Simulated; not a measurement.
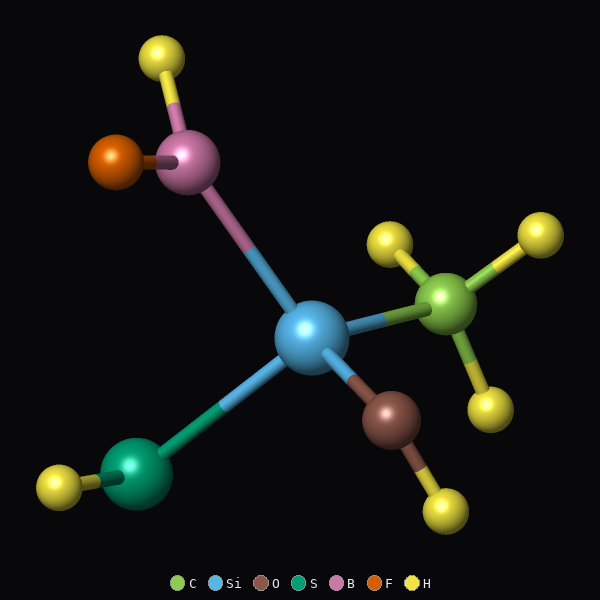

Source: calculation with the program.

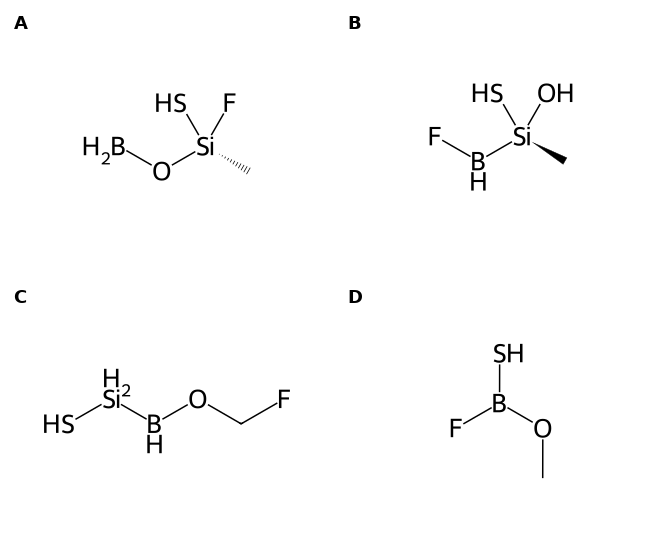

**The first picture shows one of the molecules drawn in the second. Which?**

B, `C[Si@](O)(S)BF`.

Time and hardware: 4 timed runs behind this took 14 s to 2.6 min of wall time each, on 2 threads of AMD EPYC 7R13, plus one NVIDIA H100 GPU for one of the runs. Shared hosts and GPUs; development build.
